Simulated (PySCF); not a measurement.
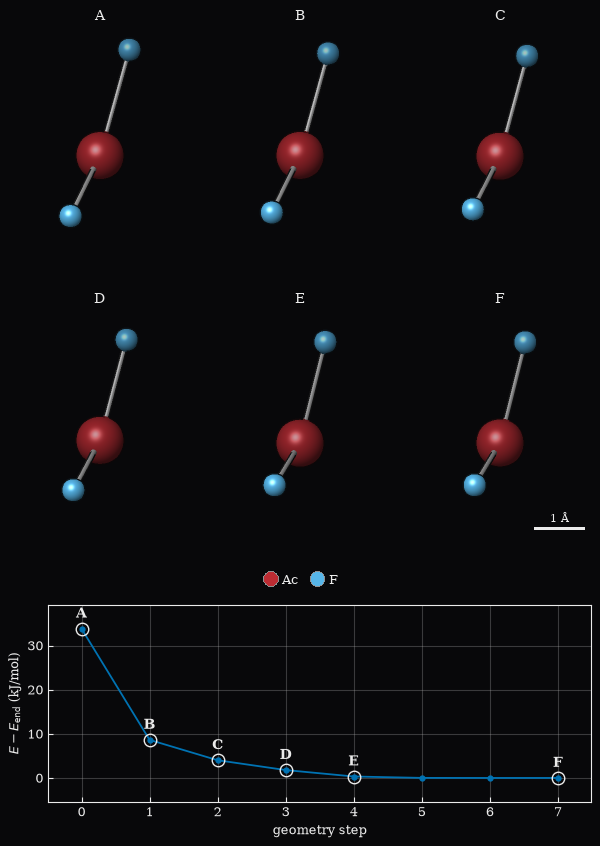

Frames of a relaxation of AcF2 (charge +1), marked on the history of the run. A ball-and-stick model, seen from a free direction.

Theory: RKS PBE0, Ac Stuttgart RSC 1997 with ECP60, F def2-SVP; non-relativistic Hamiltonian with scalar-relativistic core potentials; density fitting (PySCF). Set-up: symmetry kept (C2v).

Question: Describe the path.

Answer: Over 7 geometry steps the energy falls by 33.8 kJ/mol. The largest force component goes from 2.1 to 0.00096 eV/Å. The largest moves after the best rigid fit, 0.30 Å, are those of F atoms. By element the largest moves are F 0.30 Å, Ac 0.18 Å. Among the contacts that change: Ac–F 2.227 → 2.104 Å. Among the angles between lasting bonds that change: F–Ac–F 131.8° → 112.3°. The run took 40 s on 2 threads of Arm Neoverse V1, with other jobs on the host, peak memory 0.66 GiB. From step 0 to 1: F atoms move most (0.09 Å), energy −25.2 kJ/mol. From step 1 to 2: F atoms move most (0.07 Å), energy −4.61 kJ/mol. From step 2 to 3: the Ac atom moves most (0.05 Å), energy −2.22 kJ/mol. From step 3 to 4: the Ac atom moves most (0.11 Å), energy −1.46 kJ/mol. From step 4 to 7: energy −0.32 kJ/mol.

| step | E − E(0), kJ/mol | largest force component, eV/Å |
| --- | --- | --- |
| 0 | 0.00 | 2.0649 |
| 1 | -25.20 | 0.7190 |
| 2 | -29.82 | 0.4909 |
| 3 | -32.04 | 0.3610 |
| 4 | -33.50 | 0.3368 |
| 5 | -33.82 | 0.0243 |
| 6 | -33.83 | 0.0114 |
| 7 | -33.83 | 0.0010 |
